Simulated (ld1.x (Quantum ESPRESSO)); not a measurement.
# A TM potential for potassium, from input to tests

Do these settings give a usable potential? It is generated, then checked for transferability, scattering, ghosts and hardness.

Method: ld1.x (Quantum ESPRESSO) 7.5, PBE, scalar-relativistic.

## Step 1: The atom and the settings

The settings as typed:

* element: potassium (K, Z = 19)
* type: norm-conserving Troullier–Martins (Kleinman–Bylander form)
* frozen core: [Ne] 3s2
* valence charge: 7
* reference configuration: 3p6 3d1 4s0 4p0
* partial waves: 4s (bound, empty): rc 3.95 bohr; 3p (bound): rc 1.25 bohr; 3d (bound): rc 4.20 bohr
* local potential: the d channel
* core correction: not asked for

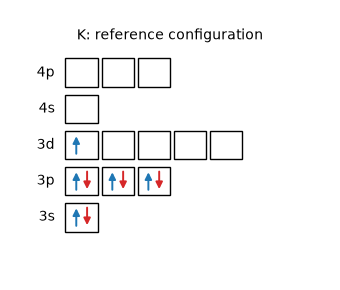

The outer shells as boxes. The arrows follow Hund's rule for the drawing; the calculation itself is spin-unpolarised.

The nodes and maxima of the atom's own shells, from an earlier all-electron run, set the scale for the radii.

All-electron outer shells of the reference configuration (PBE, scalar-relativistic, ld1.x):

```tsv
shell	level (eV)	outermost node (bohr)	outermost maximum (bohr)
2p	-281.65	–	0.26
3s	-36.82	0.48	1.08
3p	-20.30	0.45	1.15
4s	-3.10	1.58	3.83
4p	-1.49	1.86	6.01
3d	-0.63	–	7.71
```

## Step 2: Generating the potential

The input, K.in:

```
 &input
   title='K', zed=19., rel=1, dft='PBE', iswitch=3,
   config='[Ar] 3d1 4s0 4p0',
   nld=3, rlderiv=4.55, eminld=-3.0, emaxld=5.0, deld=0.02
 /
 &inputp
   pseudotype=2, tm=.true., lloc=2,
   nlcc=.false.,
   file_pseudopw='K.UPF', file_wfcaegen='ae.wfc', file_wfcncgen='nc.wfc', file_beta='beta', file_chi='chi'
 /
3
4S  1  0   0.00   0.00  3.95  3.95  0.0
3P  2  1   6.00   0.00  1.25  1.25  0.0
3D  3  2   1.00   0.00  4.20  4.20  0.0
 &test
   configts(1)='3p6 3d1 4s0 4p0'
 /
```

Launch:

```bash
$ ld1.x < K.in > K.out
```

What the program wrote to K.out (without the banner and most projector matrices):

```text
     Program LD1 v.7.5
     --------------------------- All-electron run ----------------------------

     K
     scalar relativistic calculation

     atomic number is 19.00
     dft =PBE   lsd =0 sic =0 latt =0  beta=0.20 tr2=1.0E-14
     Exchange-correlation= PBE
                           (   1   4   3   4   0   0   0)
     mesh =1165 r(mesh) = 100.03909 a.u. xmin = -7.00 dx = 0.01250
     1 Ry =  13.60569312 eV, c = 137.03599908

     n l     nl                  e(Ry)          e(Ha)          e(eV)
     1 0     1S 1( 2.00)      -259.0004      -129.5002     -3523.8794
     2 0     2S 1( 2.00)       -26.0868       -13.0434      -354.9292
     2 1     2P 1( 6.00)       -20.7010       -10.3505      -281.6520
     3 0     3S 1( 2.00)        -2.7065        -1.3533       -36.8242
     3 1     3P 1( 6.00)        -1.4920        -0.7460       -20.3004
     3 2     3D 1( 1.00)        -0.0461        -0.0230        -0.6270
     4 0     4S 1( 0.00)        -0.2276        -0.1138        -3.0964
     4 1     4P 1( 0.00)        -0.1095        -0.0548        -1.4900

     final scf error:  3.6E-15 reached in  37 iterations

     Etot =   -1203.994834 Ry,    -601.997417 Ha,  -16381.184228 eV

     Ekin =    1211.215065 Ry,     605.607532 Ha,   16479.420480 eV
     Encl =   -2863.331936 Ry,   -1431.665968 Ha,  -38957.615630 eV
     Eh   =     514.782876 Ry,     257.391438 Ha,    7003.977839 eV
     Exc  =     -66.660839 Ry,     -33.330419 Ha,    -906.966917 eV

     normalization and overlap integrals

     s(1S/1S) =  1.000000  <r> =   0.0810  <r2> =    0.0088  r(max) =   0.0533
     s(2S/2S) =  1.000000  <r> =   0.3876  <r2> =    0.1781  r(max) =   0.3184
     s(2P/2P) =  1.000000  <r> =   0.3505  <r2> =    0.1524  r(max) =   0.2640
     s(3S/3S) =  1.000000  <r> =   1.2691  <r2> =    1.8656  r(max) =   1.0839
     s(3P/3P) =  1.000000  <r> =   1.4341  <r2> =    2.4451  r(max) =   1.1538
     s(3D/3D) =  1.000000  <r> =   8.1420  <r2> =   84.6943  r(max) =   7.7142
     s(4S/4S) =  1.000000  <r> =   4.8428  <r2> =   27.3896  r(max) =   3.8308
     s(4P/4P) =  1.000000  <r> =   7.1827  <r2> =   59.7676  r(max) =   6.0078

     ------------------------ End of All-electron run ------------------------

     --------------------- Generating NC pseudopotential ---------------------

      Generating local pot.: lloc=2, matching radius rcloc =   4.2000

      Wfc   4S  rcut= 3.977  Using Troullier-Martins method

      Wfc   3P  rcut= 1.259  Using Troullier-Martins method

     ------------------- End of pseudopotential generation -------------------

     [... the all-electron block is printed once more ...]


     Computing logarithmic derivative in   4.53502

       Warning: n=2, l=1 expected 0 nodes, found 1
       Setting wfc to zero for this iteration
       (This warning will only be printed once per wavefunction)

     Computing logarithmic derivative in   4.53502
     Computing the partial wave expansion
     R is outside the sphere for l=    0 j= 0.00
     R is outside the sphere for l=    1 j= 0.00
       no projector for channel:   2

     ---------------------- Testing the pseudopotential ----------------------

     K
     scalar relativistic calculation

     atomic number is 19.00   valence charge is  7.00
     dft =PBE   lsd =0 sic =0 latt =0  beta=0.20 tr2=1.0E-14
     mesh =1165 r(mesh) = 100.03909 xmin = -7.00 dx = 0.01250

     n l     nl             e AE (Ry)        e PS (Ry)    De AE-PS (Ry)
     2 1     3P   1( 6.00)       -1.49205       -1.49206        0.00002
     3 2     3D   1( 1.00)       -0.04608       -0.04609        0.00001
     1 0     4S   1( 0.00)       -0.22758       -0.22758        0.00000
     3 1     4P   1( 0.00)       -0.10951       -0.14236        0.03285  !

     eps = 3.2E-15  iter = 21

     Etot =   -1203.994834 Ry,    -601.997417 Ha,  -16381.184228 eV
     Etotps =   -32.138409 Ry,     -16.069205 Ha,    -437.265337 eV

     Ekin =      17.207500 Ry,       8.603750 Ha,     234.119961 eV
     Encl =     -64.982448 Ry,     -32.491224 Ha,    -884.131249 eV
     Ehrt =      24.815768 Ry,      12.407884 Ha,     337.635724 eV
     Ecxc =      -5.707682 Ry,      -2.853841 Ha,     -77.656973 eV
     Epseu=      -3.471547 Ry,      -1.735773 Ha,     -47.232799 eV

     ---------------------- End of pseudopotential test ----------------------
```

Wall time 5.4 s (1 thread, shared host). (Generation and the later configuration tests together.)

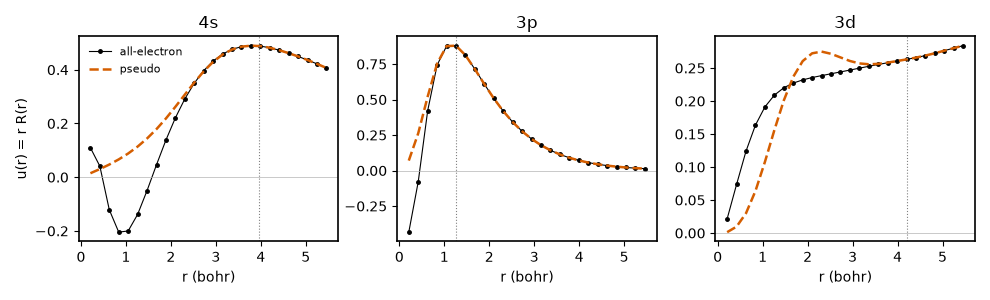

All-electron and pseudo partial waves (4s, 3p, 3d), with the matching radii dotted. The curves join 26 sampled radii, too few to resolve the innermost nodes.

## Step 3: Transferability test

The input, K.test.in:

```
 &input
   title='K', zed=19., rel=1, dft='PBE', iswitch=2,
   config='[Ar] 3d1 4s0 4p0'
 /
 &test
   file_pseudo='K.UPF', nconf=7,
   configts(1)='3p6 3d1 4s0 4p0',
   configts(2)='3p6 3d0 4s1 4p0',
   configts(3)='3p6 3d0 4s0 4p0',
   configts(4)='3p6 3d0 4s0.5 4p0',
   configts(5)='3p6 3d0 4s0 4p1',
   configts(6)='3p5 3d0 4s1 4p0',
   configts(7)='3p6 3d0.5 4s0.5 4p0'
 /
```

Launch:

```bash
$ ld1.x < K.test.in > K.test.out
```

K.test.out, the pseudopotential blocks, each with the warnings that came before it:

```text
     Warning: n=2, l=1 expected 0 nodes, found 1
     ---------------------- Testing the pseudopotential ----------------------

     K
     scalar relativistic calculation

     atomic number is 19.00   valence charge is  7.00
     dft =PBE   lsd =0 sic =0 latt =0  beta=0.20 tr2=1.0E-14
     mesh =1165 r(mesh) = 100.03909 xmin = -7.00 dx = 0.01250

     n l     nl             e AE (Ry)        e PS (Ry)    De AE-PS (Ry)
     2 1     3P   1( 6.00)       -1.49205       -1.49206        0.00002
     3 2     3D   1( 1.00)       -0.04608       -0.04609        0.00001
     1 0     4S   1( 0.00)       -0.22758       -0.22758        0.00000
     3 1     4P   1( 0.00)       -0.10951       -0.14236        0.03285  !

     eps = 3.2E-15  iter = 21

     Etot =   -1203.994835 Ry,    -601.997417 Ha,  -16381.184246 eV
     Etotps =   -32.138409 Ry,     -16.069205 Ha,    -437.265337 eV

     Ekin =      17.207500 Ry,       8.603750 Ha,     234.119961 eV
     Encl =     -64.982448 Ry,     -32.491224 Ha,    -884.131249 eV
     Ehrt =      24.815768 Ry,      12.407884 Ha,     337.635724 eV
     Ecxc =      -5.707682 Ry,      -2.853841 Ha,     -77.656973 eV
     Epseu=      -3.471547 Ry,      -1.735773 Ha,     -47.232799 eV

     ---------------------- End of pseudopotential test ----------------------

     Warning: convergence not achieved
     ---------------------- Testing the pseudopotential ----------------------

     K
     [...]
     n l     nl             e AE (Ry)        e PS (Ry)    De AE-PS (Ry)
     2 1     3P   1( 6.00)       -1.38276       -1.37806       -0.00470
     3 2     3D   1( 0.00)        0.00000        0.00000        0.00000
     1 0     4S   1( 1.00)       -0.17044       -0.17041       -0.00003
     3 1     4P   1( 0.00)       -0.05913       -0.07687        0.01774  !

     eps = 1.6E-11  iter =201

     Etot =   -1204.175386 Ry,    -602.087693 Ha,  -16383.640768 eV
     Etotps =   -32.319109 Ry,     -16.159555 Ha,    -439.723881 eV
     dEtot_ae =      -0.180551 Ry
     dEtot_ps =      -0.180700 Ry,   Delta E=       0.000149 Ry

     [...]
     ---------------------- End of pseudopotential test ----------------------

     ---------------------- Testing the pseudopotential ----------------------

     K
     [...]
     n l     nl             e AE (Ry)        e PS (Ry)    De AE-PS (Ry)
     2 1     3P   1( 6.00)       -1.82895       -1.81923       -0.00972  !
     3 2     3D   1( 0.00)       -0.28002       -0.27058       -0.00944  !
     1 0     4S   1( 0.00)       -0.45678       -0.45474       -0.00205
     3 1     4P   1( 0.00)       -0.27572       -0.35844        0.08272  !

     eps = 2.0E-15  iter =  6

     Etot =   -1203.858303 Ry,    -601.929152 Ha,  -16379.326636 eV
     Etotps =   -32.002634 Ry,     -16.001317 Ha,    -435.418013 eV
     dEtot_ae =       0.136532 Ry
     dEtot_ps =       0.135776 Ry,   Delta E=       0.000756 Ry

     [...]
     ---------------------- End of pseudopotential test ----------------------

     Warning: convergence not achieved
     ---------------------- Testing the pseudopotential ----------------------

     K
     [...]
     n l     nl             e AE (Ry)        e PS (Ry)    De AE-PS (Ry)
     2 1     3P   1( 6.00)       -1.58916       -1.58386       -0.00530  !
     3 2     3D   1( 0.00)       -0.11236       -0.11089       -0.00147
     1 0     4S   1( 0.50)       -0.31483       -0.31444       -0.00040
     3 1     4P   1( 0.00)       -0.17550       -0.22815        0.05265  !

     eps = 1.1E-11  iter =201

     Etot =   -1204.054743 Ry,    -602.027371 Ha,  -16381.999332 eV
     Etotps =   -32.198516 Ry,     -16.099258 Ha,    -438.083128 eV
     dEtot_ae =      -0.059908 Ry
     dEtot_ps =      -0.060107 Ry,   Delta E=       0.000199 Ry

     [...]
     ---------------------- End of pseudopotential test ----------------------

     ---------------------- Testing the pseudopotential ----------------------

     K
     [...]
     n l     nl             e AE (Ry)        e PS (Ry)    De AE-PS (Ry)
     2 1     3P   1( 6.00)       -1.48995       -1.38415       -0.10580  !
     3 2     3D   1( 0.00)       -0.03349       -0.01005       -0.02344  !
     1 0     4S   1( 0.00)       -0.21941       -0.18305       -0.03635  !
     3 1     4P   1( 1.00)       -0.10196       -0.10183       -0.00014

     eps = 7.8E-15  iter = 17

     Etot =   -1204.061261 Ry,    -602.030630 Ha,  -16382.088016 eV
     Etotps =   -32.237472 Ry,     -16.118736 Ha,    -438.613153 eV
     dEtot_ae =      -0.066426 Ry
     dEtot_ps =      -0.099063 Ry,   Delta E=       0.032637 Ry

     [...]
     ---------------------- End of pseudopotential test ----------------------

     BEWARE! Errors in PS-KS equations
     Warning: n=1, l=0 expected 0 nodes, found 1
     Warning: n=3, l=1 expected 1 nodes, found 2
     ---------------------- Testing the pseudopotential ----------------------

     K
     [...]
     n l     nl             e AE (Ry)        e PS (Ry)    De AE-PS (Ry)
     2 1     3P   1( 5.00)       -2.30865       -2.83368        0.52503  !
     3 2     3D   1( 0.00)       -0.59983       -0.77978        0.17995  !
     1 0     4S   1( 1.00)       -0.63218       -0.63218        0.00000
     3 1     4P   1( 0.00)       -0.42433       -0.42433        0.00000

     eps = 7.7E-15  iter = 22

     Etot =   -1202.343087 Ry,    -601.171544 Ha,  -16358.711076 eV
     Etotps =   -30.317621 Ry,     -15.158811 Ha,    -412.492249 eV
     dEtot_ae =       1.651747 Ry
     dEtot_ps =       1.820788 Ry,   Delta E=      -0.169041 Ry

     [...]
     ---------------------- End of pseudopotential test ----------------------

     Warning: convergence not achieved
     ---------------------- Testing the pseudopotential ----------------------

     K
     [...]
     n l     nl             e AE (Ry)        e PS (Ry)    De AE-PS (Ry)
     2 1     3P   1( 6.00)       -1.45649       -1.45441       -0.00208
     3 2     3D   1( 0.50)       -0.02812       -0.02841        0.00029
     1 0     4S   1( 0.50)       -0.21090       -0.21151        0.00061
     3 1     4P   1( 0.00)       -0.09235       -0.12005        0.02770  !

     eps = 8.6E-11  iter =201

     Etot =   -1204.085878 Ry,    -602.042939 Ha,  -16382.422956 eV
     Etotps =   -32.229528 Ry,     -16.114764 Ha,    -438.505063 eV
     dEtot_ae =      -0.091043 Ry
     dEtot_ps =      -0.091118 Ry,   Delta E=       0.000075 Ry

     [...]
     ---------------------- End of pseudopotential test ----------------------
```

1 test gave no usable energy difference (3p5 3d0 4s1 4p0).

Energies count from the reference configuration 3p6 3d1 4s0 4p0; the error is all-electron less pseudo. A star marks tests that logged a warning. The frozen-core shift comes from a second all-electron run, not shown, with the core orbitals held at their reference shape; it is that run's ΔE less the relaxed one.

```csv
valence configuration,charge,ΔE all-electron (eV),error AE − PS (meV),frozen-core shift (meV)
3p6 3d0 4s1 4p0 *,0,-2.457,+2.0,-0.2
3p6 3d0 4s0 4p0,+1,1.858,+10,+0.4
3p6 3d0 4s0.5 4p0 *,+0.5,-0.815,+2.7,-0.1
3p6 3d0 4s0 4p1,0,-0.904,+444,0.0
3p6 3d0.5 4s0.5 4p0 *,0,-1.239,+1.0,-0.1
```

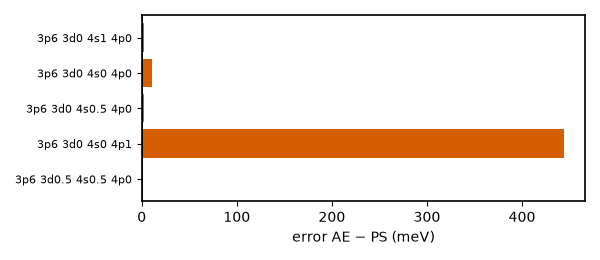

Error of the potential in each test configuration.

## Step 4: Logarithmic derivatives

Taken from the files of the generation run. The phase is arctan(r·u′/u) with u = r·R, unwrapped, with energies in Ry. A pole is an energy at which the radial function vanishes at the test radius. The pseudo phase is shifted by a multiple of π to meet the all-electron one at the reference energy. Levels narrower than the energy grid can be missing from the poles. The last column is the largest difference on the grid between −1 and +1 Ry.

| channel | radius (bohr) | reference (Ry) | poles AE | poles PS | window around the reference with phases within 0.05 rad (Ry) | largest difference near zero (rad) |
| --- | --- | --- | --- | --- | --- | --- |
| s | 4.54 | -0.23 | -2.71, 0.29, 2.88 | -0.53, 0.31, 3.08 | -0.5 to 0.9 | 3.142 |
| p | 4.54 | -1.49 | -1.49, 0.72, 3.38 | -1.49, 0.14, 2.35 | below -0.4 | 1.183 |
| d | 4.54 | -0.05 | 0.17, 1.56, 4.14 | 0.20, 2.23 | below 0.2 | 1.609 |

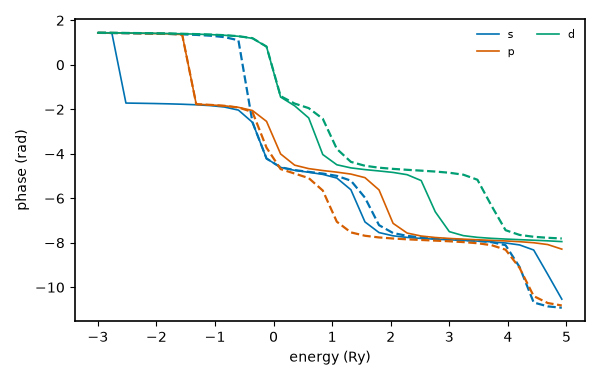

All-electron (solid) and pseudo (dashed) phases against energy.

## Step 5: Plane-wave convergence, by spherical Bessel functions

A separate test, outside the generator: the pseudo-atom's Hamiltonian at the reference potential is diagonalised in spherical Bessel functions j_l(qr) that vanish at 20 bohr, with q² up to the cutoff.

All-electron valence levels (Ry): 4s -0.2276, 3p -1.4921, 4p -0.1095, 3d -0.0461. The lowest levels of each channel (Ry) by cutoff; the last column sums, over occupied levels, occupation times the distance from the level at 400 Ry. A positive value at high cutoff is not a bound level.

```csv
cutoff (Ry),s #1,s #2,p #1,p #2,d #1,f #1,Σ f·Δε (mRy)
8,-0.4755,-0.2276,-1.3158,-0.0938,-0.0421,0.0357,1060.0
15,-0.5229,-0.2276,-1.4638,-0.1281,-0.0446,0.0357,169.4
25,-0.5234,-0.2276,-1.4869,-0.1460,-0.0446,0.0357,31.2
45,-0.5234,-0.2276,-1.4904,-0.1486,-0.0446,0.0357,10.0
60,-0.5234,-0.2276,-1.4918,-0.1497,-0.0446,0.0357,1.6
70,-0.5234,-0.2276,-1.4920,-0.1498,-0.0446,0.0357,0.7
90,-0.5234,-0.2276,-1.4920,-0.1498,-0.0446,0.0357,0.5
400,-0.5234,-0.2276,-1.4921,-0.1499,-0.0446,0.0357,0.0
```

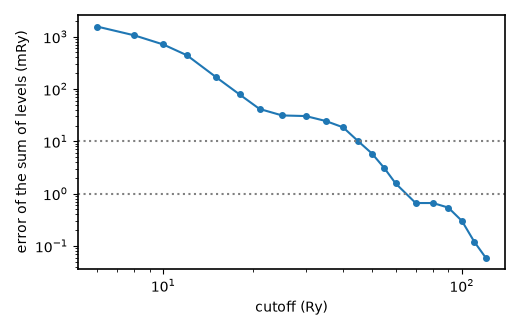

Occupation-weighted error of the valence levels against the cutoff; the dotted lines mark 10 and 1 mRy.

The sum stays within 10 mRy from 45 Ry and within 1 mRy from 70 Ry. The sum leaves out empty levels, which can need more. Ghost test: ghost state, bound below the all-electron valence or empty levels of the same l: s at -7.1 eV.

## Step 6: Outcome

| quantity | value |
| --- | --- |
| cutoffs for 10 and 1 mRy, occupied levels | 45 Ry and 70 Ry |
| bound ghosts | s at -7.12 eV |
| largest test error (AE − PS) | +444 meV, for 3p6 3d0 4s0 4p1 (1 test unsolved) |
| largest phase difference near zero energy, channels read | 3.142 rad |

**Reading.** It has a bound ghost (s), a state that the atom doesn't have, and that rules the file out. The worst unpolarised test, 3p6 3d0 4s0 4p1, is off by 444 meV on 0.9 eV; by total energies transferability rates as poor. Freezing the core alone would shift it much less, so the error comes from the pseudisation. Of the tests 1 gave no usable energy difference, which is a warning in itself. The potential is of middling hardness: the looser tolerance needs 45 Ry. The slowest occupied level is 3p: taken alone it needs 50 Ry to come within 1 mRy, against 10 Ry for 3d. Near zero energy the largest phase difference among the channels read is 3.14 rad, in the s channel. A step near π is an extra or missing state, not a misfit of shape. In the p channel the atom's pole at 0.72 Ry sits lower, at 0.14 Ry, in the pseudo curve. The pseudo curves have a pole with no partner nearby in the atom's: s at -0.53 Ry.
